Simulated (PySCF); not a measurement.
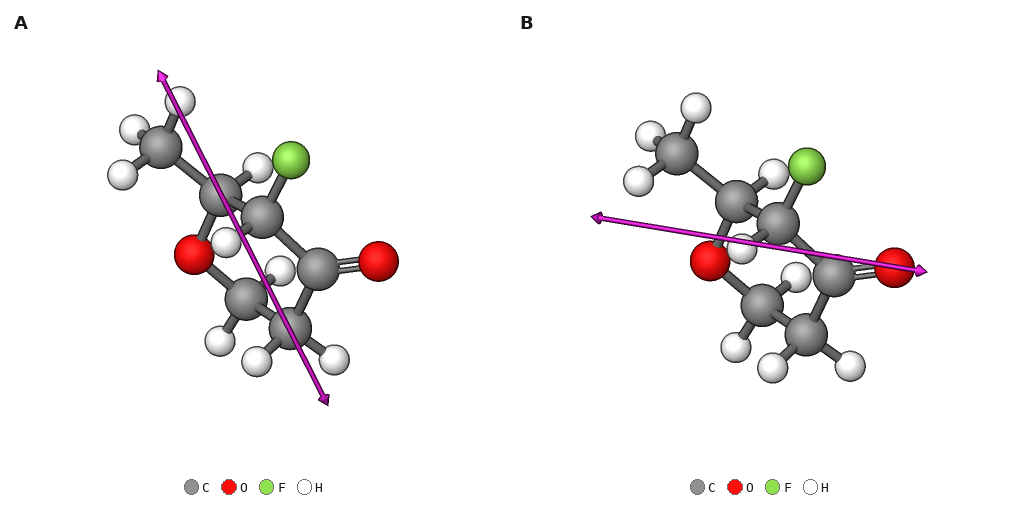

The double arrows show the directions of two transition dipoles from the ground state (lengths mean nothing). The geometry was computed by an optimisation with PBE0-D3(BJ)/def2-SVP. No frequency run is at hand to confirm it as a minimum. Method: TDDFT ωB97X-D/def2-SVPD, vertical, IEF-PCM chloroform (non-equilibrium linear response), core orbitals frozen in the response (PySCF 2.14.0).

One belongs to singlet state 2 and one to singlet state 4. Which is which?

Answer. A: state 4, 7.73 eV (160 nm), oscillator strength 0.029, mainly HOMO → LUMO+1 (weight 0.55).
B: state 2, 6.36 eV (195 nm), oscillator strength 0.054, mainly HOMO−1 → LUMO (weight 0.97).

Cost: the TDDFT wB97X-D/def2-SVPD run behind this (18 atoms in its input) needed 1.8 min on one thread of Arm Neoverse N1, with a peak memory of 1.3 GiB. The host was shared with other jobs, which can slow a run.
